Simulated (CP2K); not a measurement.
# Methoxypyrazine: O 1s absorption

The O K edge of one free molecule of methoxypyrazine (C₅H₆N₂O), computed by linear-response time-dependent DFT in CP2K (PBE with 45 % exact exchange, aug-cc-pVDZ basis) at a relaxed geometry; the core level is corrected by the GW2X method. Each line is drawn as a Gaussian of 0.5 eV full width. The dashed line marks the ionisation threshold.

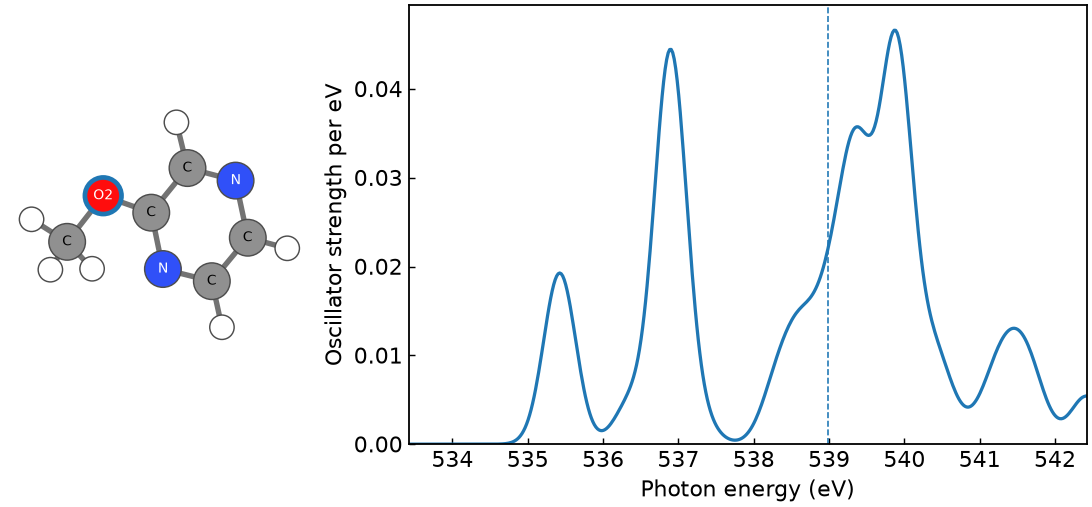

The first maximum lies at 535.4 eV, 3.6 eV below the threshold at 539.0 eV. Measured lines are widened by vibrations, which aren't included, and lines and thresholds may lie up to about 3 eV away. Above the threshold the continuum is cut into single lines by the finite basis, so their positions mean little.

Run time: 64 s on 2 threads of Arm Neoverse N1, shared host (CP2K, core-level spectrum, PBEh(45%), all-electron, C5H6N2O, 14 atoms, basis aug-cc-pVDZ).
